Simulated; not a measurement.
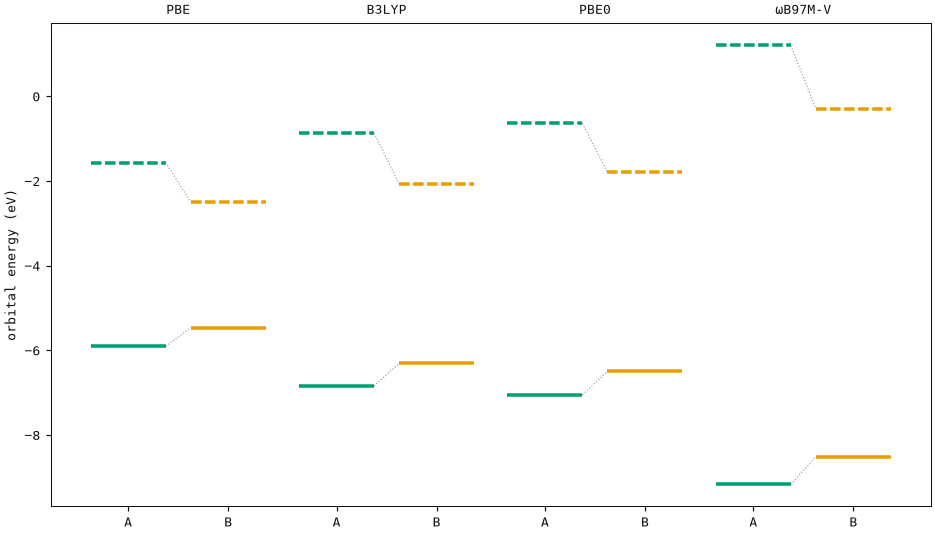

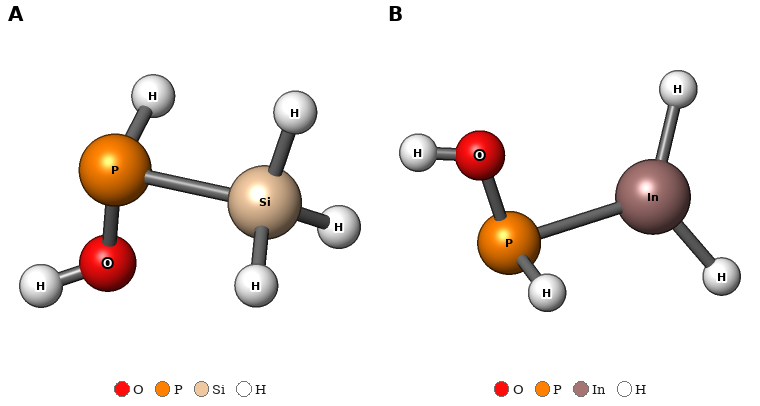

One change: A, SiPH₅O (SMILES OP[SiH3], trivalent P–OH tautomer), becomes B, InPH₄O (SMILES O[PH][InH2], trivalent P–OH tautomer). SiH₃ on P is replaced by InH₂. HOMO (solid) and LUMO (dashed) computed in def2-TZVPP at PBE0-D4/def2-TZVP geometries, both minima by their frequencies, gas phase. Empty levels above zero depend strongly on the basis.

What does the change do to HOMO and LUMO?

Answer. PBE: the HOMO rises by 0.43 eV, the LUMO falls by 0.93 eV, and the separation goes from 4.34 to 2.98 eV. B3LYP: the HOMO rises by 0.54 eV, the LUMO falls by 1.20 eV, and the separation goes from 5.98 to 4.25 eV. PBE0: the HOMO rises by 0.55 eV, the LUMO falls by 1.15 eV, and the separation goes from 6.41 to 4.71 eV. ωB97M-V: the HOMO rises by 0.65 eV, the LUMO falls by 1.50 eV, and the separation goes from 10.37 to 8.22 eV.

Do the functionals agree on the effect?

Answer. They agree on the direction for both levels; the HOMO shift lies between 0.43 and 0.65 eV and the LUMO shift between −1.50 and −0.93 eV, while the separations themselves differ by up to 6.0 eV between functionals.

Caveats: core potentials past krypton; spin-orbit coupling is left out, and with In it can shift these values.
